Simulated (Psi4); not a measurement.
**B₂H₆O₄: interaction calculation (part 1 of 2)**

System: B₂H₆O₄.
Method: r2SCAN-3c/def2-mTZVPP, RKS (Psi4 1.11).

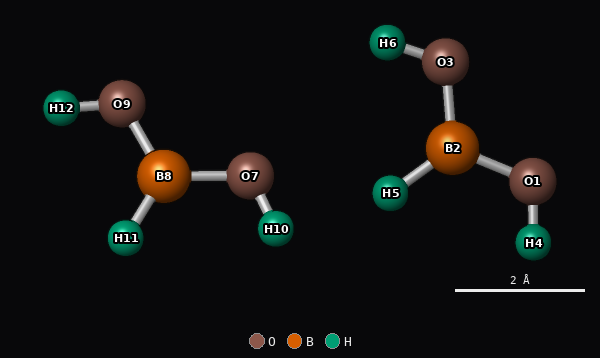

**Figure 1.** The input geometry (ball-and-stick view, seen at a tilt; atoms are numbered from 1 in the order of the input).

### Summary

| quantity | value |
| --- | --- |
| outcome | converged |
| basis functions | 164 |
| hardware | 1 thread of Intel Xeon @ 2.60GHz (Ice Lake), 24 GiB of memory available, shared host |
| wall time | 53 s |
| peak memory | 1.3 GiB |

### The input (calc.py)
```python
import psi4

psi4.set_memory(1600000000)
psi4.set_num_threads(1)
psi4.set_output_file('output.dat', False)

geom = psi4.geometry("""
0 1
O     -1.183230    -0.513830    -0.244120
B      0.042470     0.038770    -0.065220
O      0.573570    -0.043130     1.180180
H     -1.501730    -0.422830    -1.142920
H      0.630770     0.576270    -0.968420
H      1.438170     0.364770     1.240480
--
0 1
O      2.497530     1.748260    -1.228630
B      3.627300     2.417970    -1.567500
O      4.668730     2.336030    -0.702330
H      1.801190     1.845900    -1.879110
H      3.702150     3.054690    -2.587180
H      5.434520     2.829400    -0.998470
symmetry c1
no_reorient
no_com
""")

energy_value, wavefunction = psi4.energy('r2scan-3c', bsse_type='nocp', return_wfn=True)
print('E =', round(energy_value, 9))
```

Run as:
```bash
python calc.py
```

### Output
```
Psi4 1.11 release

  //>>>>>>>>>>>>>>>>>>>>>>>>>>>>>>>>>>>//
  //   ManyBody Setup: N-Body Levels 2 //
  //<<<<<<<<<<<<<<<<<<<<<<<<<<<<<<<<<<<//

    Model chemistry "(auto)" (§A):          3
        Number of 1-body computations:      2 (nocp: 2, cp: 0, vmfc_compute: 0)
        Number of 2-body computations:      1 (nocp: 1, cp: 0, vmfc_compute: 0)

    -----------------------------------------------------------------------
                               Psi4 1.11 release

    h
    h
    h

    -----------------------------------------------------------------------

    Memory:     1.5 GiB
    Threads:    1
                ecpint, einsums, f̶o̶r̶t̶e̶, gauxc, gcp, g̶d̶m̶a̶, geometric, g̶p̶u̶_̶d̶f̶c̶c̶,
                i̶n̶t̶e̶g̶r̶a̶t̶o̶r̶x̶x̶, i̶p̶i̶, libefp, m̶d̶i̶, m̶p̶2̶d̶, m̶r̶c̶c̶, ooo,
                o̶p̶e̶n̶f̶e̶r̶m̶i̶o̶n̶p̶s̶i̶4̶, pcmsolver, p̶s̶i̶4̶f̶o̶c̶k̶c̶i̶, p̶s̶i̶x̶a̶s̶,
                p̶y̶e̶i̶n̶s̶u̶m̶s̶, r̶e̶s̶p̶, s̶i̶m̶i̶n̶t̶, s̶n̶s̶m̶p̶2̶,
                v̶2̶r̶d̶m̶_̶c̶a̶s̶s̶c̶f̶

   => Loading Basis Set <=

    Name: DEF2-MTZVPP
    Role: ORBITAL
    Keyword: BASIS

   => R2SCAN3C: Empirical Dispersion <=

        a1 =       0.420000
        a2 =       5.650000
       alp =      16.000000
        s6 =       1.000000
        s8 =       0.000000
        s9 =       2.000000
        ga =       2.000000
        gc =       1.000000
        wf =       6.000000

         ---------------------------------------------------------
                                   SCF
                              RKS Reference
                        1 Threads,   1525 MiB Core
         ---------------------------------------------------------

  ==> Geometry <==

    Molecular point group: c1
    Full point group: C1

    Geometry (in Bohr), charge = 0, multiplicity = 1:

       Center              X                  Y                   Z               Mass
    ------------   -----------------  -----------------  -----------------  -----------------
         O           -2.235980643426    -0.970997975044    -0.461319941747    15.994914619570
         B            0.080256668548     0.073264681884    -0.123247937902    11.009305360000
         O            1.083890213779    -0.081503887791     2.230216978743    15.994914619570
         H           -2.837858414384    -0.799032897627    -2.159805783308     1.007825032230
         H            1.191982548155     1.088992474318    -1.830048574416     1.007825032230
         H            2.717747421850     0.689315398783     2.344167464108     1.007825032230

  Running in c1 symmetry.

  Rotational constants: A =      1.18437  B =      0.33575  C =      0.26159 [cm^-1]
  Rotational constants: A =  35506.46905  B =  10065.47797  C =   7842.31541 [MHz]
  Nuclear repulsion =   66.705244531398520

  Charge       = 0
  Multiplicity = 1
  Electrons    = 24
  Nalpha       = 12
  Nbeta        = 12

  ==> Algorithm <==

  SCF Algorithm Type is DF.
  DIIS enabled.
  MOM disabled.
  Fractional occupation disabled.
  Guess Type is SAD.
  Energy threshold   = 1.00e-06
  Density threshold  = 1.00e-06
  Integral threshold = 1.00e-12

  ==> Primary Basis <==

  Basis Set: DEF2-MTZVPP
    Blend: DEF2-MTZVPP
    Number of shells: 38
    Number of basis functions: 82
    Number of Cartesian functions: 87
    Spherical Harmonics?: true
    Max angular momentum: 2

  ==> DFT Potential <==

   => LibXC <=

    Version 7.1.2

   => Composite Functional: R2SCAN3C <=

    Deriv               =              1
    GGA                 =           TRUE
    Meta                =           TRUE

    Exchange Hybrid     =          FALSE
    MP2 Hybrid          =          FALSE

   => Exchange Functionals <=

    1.0000   XC_MGGA_X_R2SCAN

   => Correlation Functionals <=

    1.0000   XC_MGGA_C_R2SCAN

   => LibXC Density Thresholds  <==

    XC_MGGA_C_R2SCAN:  1.00E-15
    XC_MGGA_X_R2SCAN:  1.00E-11

   => Molecular Quadrature <=

    Radial Scheme          =       TREUTLER
    Pruning Scheme         =           NONE
    Nuclear Scheme         =       TREUTLER

    Blocking Scheme        =         OCTREE
    BS radius alpha        =              1
    Pruning alpha          =              1
    Radial Points          =             75
    Spherical Points       =            302
    Total Points           =         131324
    Total Blocks           =           1026
    Max Points             =            256
    Max Functions          =             81
    Weights Tolerance      =       1.00E-15

   => Loading Basis Set <=

    Name: (DEF2-MTZVPP AUX)
    Role: JKFIT
    Keyword: DF_BASIS_SCF

  ==> Integral Setup <==

  DFHelper Memory: AOs need 0.016 GiB; user supplied 0.448 GiB.
  SCF_SUBTYPE=INCORE selected. In-core MEM_DF algorithm will be used.
  Using in-core AOs.

  ==> MemDFJK: Density-Fitted J/K Matrices <==

    J tasked:                   Yes
    K tasked:                    No
    wK tasked:                   No
    Memory [MiB]:               458
    Algorithm:                 Core
    Schwarz Cutoff:           1E-12
    Mask sparsity (%):       0.4462
    Fitting Condition:        1E-10

   => Auxiliary Basis Set <=

  Basis Set: (DEF2-MTZVPP AUX)
    Blend: DEF2-UNIVERSAL-JKFIT
    Number of shells: 93
    Number of basis functions: 283
    Number of Cartesian functions: 335
    Spherical Harmonics?: true
    Max angular momentum: 4

  Cached 100.0% of DFT collocation blocks in 0.669 [GiB].

  Minimum eigenvalue in the overlap matrix is 7.0704478062E-04.
  Reciprocal condition number of the overlap matrix is 1.1923281237E-04.
    Using symmetric orthogonalization.

  ==> Pre-Iterations <==

  SCF Guess: Superposition of Atomic Densities via on-the-fly atomic UHF (no occupation information).

   -------------------------
    Irrep   Nso     Nmo
   -------------------------
     A         82      82
   -------------------------
    Total      82      82
   -------------------------

  ==> Iterations <==

                           Total Energy        Delta E     RMS |[F,P]|

   @DF-RKS iter SAD:  -176.56962782346363   -1.76570e+02   0.00000e+00
   @DF-RKS iter   1:  -176.85422099274862   -2.84593e-01   1.15844e-02 ADIIS/DIIS
   @DF-RKS iter   2:  -176.19121054332680    6.63010e-01   1.95829e-02 ADIIS/DIIS
   @DF-RKS iter   3:  -177.16998838607284   -9.78778e-01   1.28553e-03 ADIIS/DIIS
   @DF-RKS iter   4:  -177.17479797361361   -4.80959e-03   5.45783e-04 ADIIS/DIIS
   @DF-RKS iter   5:  -177.17571122232260   -9.13249e-04   9.53469e-05 DIIS
   @DF-RKS iter   6:  -177.17573747582978   -2.62535e-05   1.97618e-05 DIIS
   @DF-RKS iter   7:  -177.17573830852339   -8.32694e-07   1.50729e-06 DIIS
   @DF-RKS iter   8:  -177.17573831574742   -7.22403e-09   4.59868e-07 DIIS
  Energy and wave function converged.

  ==> Post-Iterations <==

   Electrons on quadrature grid:
      Ntotal   =   23.9999911892 ; deviation = -8.811e-06

    Orbital Energies [Eh]
    ---------------------

    Doubly Occupied:

       1A    -18.966522     2A    -18.966506     3A     -6.661577
       4A     -1.005398     5A     -0.979865     6A     -0.557202
       7A     -0.463705     8A     -0.434700     9A     -0.359899
      10A     -0.357126    11A     -0.294513    12A     -0.289927

    Virtual:

      13A      0.014521    14A      0.042162    15A      0.054474
      16A      0.111798    17A      0.159427    18A      0.168592
      19A      0.226212    20A      0.242959    21A      0.346274
      22A      0.358279    23A      0.399617    24A      0.411927
      25A      0.419718    26A      0.423123    27A      0.512278
      28A      0.529593    29A      0.530040    30A      0.534203
      31A      0.563844    32A      0.591343    33A      0.663117
      34A      0.678811    35A      0.685626    36A      0.717320
      37A      0.718916    38A      0.822551    39A      0.915002
      40A      0.928347    41A      0.961199    42A      1.005606
      43A      1.147532    44A      1.244459    45A      1.300163
      46A      1.536532    47A      1.579411    48A      1.675413
      49A      1.760012    50A      1.844268    51A      1.968812
      52A      1.990284    53A      2.083077    54A      2.132561
      55A      2.195618    56A      2.238445    57A      2.242926
      58A      2.403600    59A      2.559309    60A      2.579391
      61A      2.681771    62A      2.698286    63A      2.722286
      64A      2.766245    65A      2.904827    66A      2.933566
      67A      2.968087    68A      3.025739    69A      3.050871
      70A      3.090898    71A      3.134058    72A      3.150673
      73A      3.171488    74A      3.315133    75A      3.610081
      76A      3.871298    77A      3.953674    78A      4.527033
      79A      4.623734    80A     14.269958    81A     43.617587
      82A     43.734326

    Final Occupation by Irrep:
              A
    DOCC [    12 ]
    NA   [    12 ]
    NB   [    12 ]

  @DF-RKS Final Energy:  -177.17573831574742

   => Energetics <=

    Nuclear Repulsion Energy =             66.7052445313985203
    One-Electron Energy =                -374.5765088922285031
    Two-Electron Energy =                 153.0454544371674501
    DFT Exchange-Correlation Energy =     -22.3567523943346202
    Empirical Dispersion Energy =           0.0068240022497271
    VV10 Nonlocal Energy =                  0.0000000000000000
    Total Energy =                       -177.1757383157474237

Computation Completed

Properties will be evaluated at   0.000000,   0.000000,   0.000000 [a0]

Properties computed using the SCF density matrix

 Multipole Moments:

 ------------------------------------------------------------------------------------
     Multipole            Electronic (a.u.)      Nuclear  (a.u.)        Total (a.u.)
 ------------------------------------------------------------------------------------

 L = 1.  Multiply by 2.5417464519 to convert [e a0] to [Debye]
 Dipole X            :          8.1517962           -7.7435685            0.4082277
 Dipole Y            :          7.4473734           -7.0744165            0.3729569
 Dipole Z            :        -12.5162210           11.8892497           -0.6269713
 Magnitude           :                                                    0.8359663

 ------------------------------------------------------------------------------------

	total time  =          8 seconds =       0.13 minutes

    Psi4 run time: 0:00:07.65

    -----------------------------------------------------------------------
                               Psi4 1.11 release

    h
    h
    h

    -----------------------------------------------------------------------

    Memory:     1.5 GiB
    Threads:    1
                ecpint, einsums, f̶o̶r̶t̶e̶, gauxc, gcp, g̶d̶m̶a̶, geometric, g̶p̶u̶_̶d̶f̶c̶c̶,
                i̶n̶t̶e̶g̶r̶a̶t̶o̶r̶x̶x̶, i̶p̶i̶, libefp, m̶d̶i̶, m̶p̶2̶d̶, m̶r̶c̶c̶, ooo,
                o̶p̶e̶n̶f̶e̶r̶m̶i̶o̶n̶p̶s̶i̶4̶, pcmsolver, p̶s̶i̶4̶f̶o̶c̶k̶c̶i̶, p̶s̶i̶x̶a̶s̶,
                p̶y̶e̶i̶n̶s̶u̶m̶s̶, r̶e̶s̶p̶, s̶i̶m̶i̶n̶t̶, s̶n̶s̶m̶p̶2̶,
                v̶2̶r̶d̶m̶_̶c̶a̶s̶s̶c̶f̶

  ==> Geometry <==

    Molecular point group: c1
    Full point group: C1

    Geometry (in Bohr), charge = 0, multiplicity = 1:

       Center              X                  Y                   Z               Mass
    ------------   -----------------  -----------------  -----------------  -----------------
         O            4.719647690115     3.303732596093    -2.321774209521    15.994914619570
         B            6.854603574873     4.569301079573    -2.962145701655    11.009305360000
         O            8.822621053709     4.414456920853    -1.327211349693    15.994914619570
         H            3.403755799913     3.488245454983    -3.551003259609     1.007825032230
         H            6.996049575364     5.772527498175    -4.889061637262     1.007825032230
         H           10.269754423323     5.346791099370    -1.886834844486     1.007825032230

  Running in c1 symmetry.

  Rotational constants: A =      0.86789  B =      0.01847  C =      0.01809 [cm^-1]
  Rotational constants: A =  26018.70634  B =    553.82231  C =    542.27980 [MHz]
  Nuclear repulsion =   66.705143692707253

  Charge       = 0
  Multiplicity = 1
  Electrons    = 24
  Nalpha       = 12
  Nbeta        = 12

   => Molecular Quadrature <=

    Radial Scheme          =       TREUTLER
    Pruning Scheme         =           NONE
    Nuclear Scheme         =       TREUTLER
```
